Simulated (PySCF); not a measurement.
**Geometry relaxation of C2H2F2O2**

C2H2F2O2, SMILES O=C(O)C(F)F, computed with PBE0-D3(BJ)/def2-SVP geometry optimisation, gas phase (PySCF 2.14.0).

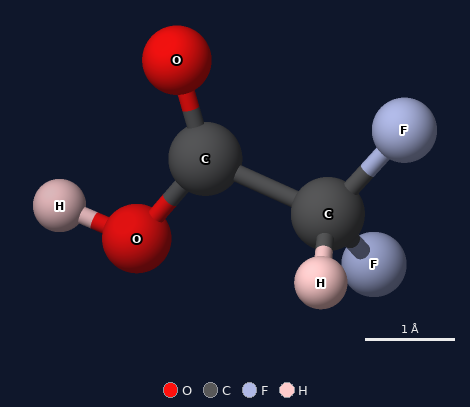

Figure 1. The structure as given in the input (ball-and-stick view, seen at a tilt). Bond lengths as drawn: C–C 1.55 Å, C–F 1.34 to 1.35 Å, C–H 1.10 Å, C–O 1.19 to 1.33 Å and H–O 0.97 Å.

### Input
```
{"job": {"kind": "geom", "xc": "PBE0", "basis": "def2-SVP", "d3": "d3bj", "grid": 1, "maxiter": 40}, "charge": 0, "multiplicity": 1}
O      0.796780     1.460505    -0.535024
C      0.514662     0.360284    -0.173438
O      1.374169    -0.624688     0.043448
C     -0.926204    -0.139737     0.074746
F     -1.792924     0.886929     0.061440
F     -1.018748    -0.732488     1.284039
H      2.291639    -0.330606    -0.086510
H     -1.230316    -0.870785    -0.693265
```

The first line tells a small driver script what to run in PySCF; the rest is the geometry in Å.

Run on 1 CPU thread, shared host.

Launched with:
```bash
OMP_NUM_THREADS=1 python <driver script> task.json out
```

### Log
```
step   0  E = -426.79752833  max force = 0.009448
step   1  E = -426.79700732  max force = 0.017408
step   2  E = -426.79815882  max force = 0.005860
step   3  E = -426.79836301  max force = 0.004676
step   4  E = -426.79831226  max force = 0.006013
step   5  E = -426.79842876  max force = 0.000868
step   6  E = -426.79843532  max force = 0.000368
optimisation converged
```

### Trajectory as extended XYZ (Å, eV, eV/Å), 7 frames, from step=0 to step=6
```
8
Properties=species:S:1:pos:R:3:forces:R:3 step=0 energy=-11613.75230
O     0.7968    1.4605   -0.5350   -0.0275   0.2539  -0.0661
C     0.5147    0.3603   -0.1734   -0.2586  -0.0480   0.1282
O     1.3742   -0.6247    0.0435    0.1176  -0.4859   0.1614
C    -0.9262   -0.1397    0.0747   -0.3271   0.1922   0.3082
F    -1.7929    0.8869    0.0614    0.4253  -0.0808  -0.1908
F    -1.0188   -0.7325    1.2840    0.2625  -0.0052  -0.1535
H     2.2916   -0.3306   -0.0865   -0.2708   0.2174  -0.0872
H    -1.2303   -0.8708   -0.6933    0.0786  -0.0438  -0.1002
8
Properties=species:S:1:pos:R:3:forces:R:3 step=1 energy=-11613.73812
O    -0.0490    1.2685   -1.1627   -0.1554  -0.0513  -0.0013
C     0.0276    0.2273   -0.5790    0.2762   0.0317  -0.1035
O     0.4072   -0.9270   -1.1199   -0.1493  -0.0214  -0.1030
C    -0.2592    0.0634    0.9186    0.8952  -0.1773  -0.6835
F    -0.1460    1.2645    1.4743   -0.4026   0.1333   0.3567
F     0.6965   -0.7426    1.4345   -0.3481  -0.0170   0.1572
H     0.5814   -0.7568   -2.0602   -0.0063  -0.0063   0.0447
H    -1.2519   -0.3919    1.0654   -0.1097   0.1082   0.3327
8
Properties=species:S:1:pos:R:3:forces:R:3 step=2 energy=-11613.76945
O    -0.0456    1.2645   -1.1824    0.0299   0.0271   0.0748
C     0.0742    0.2324   -0.5906   -0.1339  -0.0007   0.1020
O     0.4007   -0.9311   -1.1464    0.0238  -0.0024   0.1161
C    -0.2238    0.0693    0.9105    0.0023  -0.3013   0.0976
F    -0.2041    1.2588    1.5108    0.1248   0.1669  -0.0711
F     0.6838   -0.7421    1.4918    0.0289   0.1329  -0.1401
H     0.5413   -0.7646   -2.0920   -0.0103   0.0053  -0.0004
H    -1.2201   -0.3818    1.0692   -0.0654  -0.0278  -0.1790
8
Properties=species:S:1:pos:R:3:forces:R:3 step=3 energy=-11613.77501
O    -0.0487    1.2758   -1.1630    0.0555  -0.1189  -0.1202
C     0.0673    0.2345   -0.5870   -0.0813   0.0341   0.2405
O     0.3990   -0.9325   -1.1309    0.0011   0.1152  -0.1278
C    -0.2257    0.0655    0.9064    0.0382  -0.1110   0.0394
F    -0.1951    1.2613    1.4976    0.0211   0.0452   0.0294
F     0.6927   -0.7403    1.4741   -0.0377   0.0699  -0.0237
H     0.5422   -0.7730   -2.0773    0.0075  -0.0296  -0.0241
H    -1.2251   -0.3860    1.0512   -0.0042  -0.0050  -0.0135
8
Properties=species:S:1:pos:R:3:forces:R:3 step=4 energy=-11613.77363
O    -0.0411    1.2603   -1.1719   -0.0744   0.1638   0.0961
C     0.0621    0.2290   -0.5766    0.0975  -0.0200  -0.3092
O     0.3993   -0.9281   -1.1369   -0.0133  -0.1758   0.0990
C    -0.2296    0.0628    0.9142    0.1018   0.0203  -0.0731
F    -0.1907    1.2650    1.4953   -0.0644  -0.0363   0.0478
F     0.6956   -0.7349    1.4778   -0.0681   0.0032   0.0218
H     0.5416   -0.7594   -2.0822   -0.0085   0.0284   0.0347
H    -1.2306   -0.3893    1.0513    0.0293   0.0164   0.0829
8
Properties=species:S:1:pos:R:3:forces:R:3 step=5 energy=-11613.77680
O    -0.0429    1.2683   -1.1689   -0.0203   0.0016   0.0123
C     0.0640    0.2317   -0.5826    0.0368   0.0196  -0.0446
O     0.3990   -0.9304   -1.1353   -0.0211  -0.0248   0.0093
C    -0.2278    0.0639    0.9105    0.0443  -0.0123  -0.0144
F    -0.1935    1.2624    1.4986   -0.0270   0.0069   0.0107
F     0.6936   -0.7357    1.4771   -0.0188  -0.0004  -0.0029
H     0.5417   -0.7666   -2.0811    0.0004   0.0055   0.0042
H    -1.2275   -0.3882    1.0526    0.0057   0.0040   0.0255
8
Properties=species:S:1:pos:R:3:forces:R:3 step=6 energy=-11613.77698
O    -0.0413    1.2694   -1.1688    0.0030  -0.0011   0.0013
C     0.0675    0.2327   -0.5832   -0.0189   0.0043  -0.0030
O     0.3969   -0.9310   -1.1357   -0.0027  -0.0056  -0.0012
C    -0.2260    0.0640    0.9100    0.0078  -0.0095   0.0005
F    -0.1981    1.2625    1.4992    0.0041   0.0037   0.0050
F     0.6936   -0.7355    1.4787    0.0044   0.0118  -0.0006
H     0.5391   -0.7675   -2.0816    0.0003  -0.0006  -0.0009
H    -1.2252   -0.3891    1.0525    0.0021  -0.0028  -0.0010
```

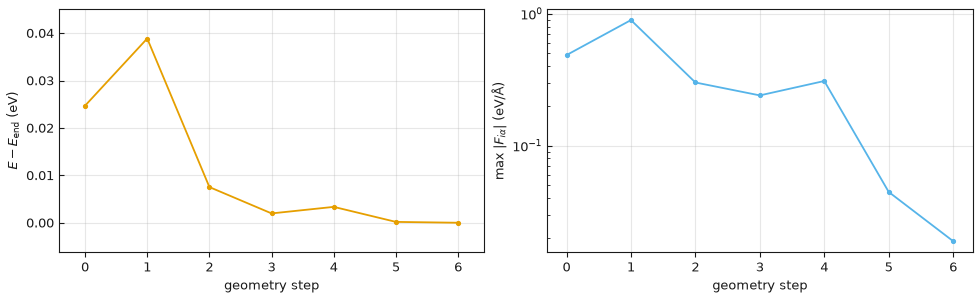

Figure 2. Progress of the relaxation, step by step (steps are counted from 0).

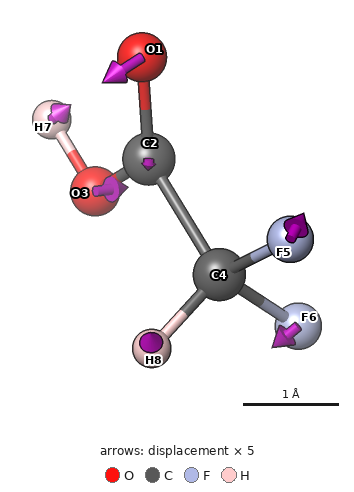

Figure 3. The starting structure with the displacements as pink arrows, magnified 5 times (ball-and-stick view, seen at a tilt). The two geometries are laid on each other by the best rigid fit. The atom that moves furthest after the best rigid fit is O1 (0.11 Å). By element the largest moves are O 0.11 Å, F 0.08 Å, H 0.07 Å, C 0.03 Å. Among the contacts that change: C2–C4 1.545 → 1.531 Å, C4–F5 1.344 → 1.336 Å, C4–F6 1.350 → 1.345 Å, C2–O3 1.325 → 1.330 Å. Among the angles that change: C2–O3–H7 111.4° → 107.1°. After 6 geometry steps the energy has fallen by 0.025 eV. The largest force component goes from 0.49 to 0.019 eV/Å. (Atoms are counted from 1 in the order of the input.)

### Summary

| quantity | value |
| --- | --- |
| outcome | converged |
| total energy | −426.798435 hartree |
| dipole moment | 2.42 D |
| point group | C1 |
| wall time | 16 s |
| peak memory | 0.4 GiB |

Hardware: one thread of Intel Xeon Platinum 8488C. The machine was shared with other jobs.
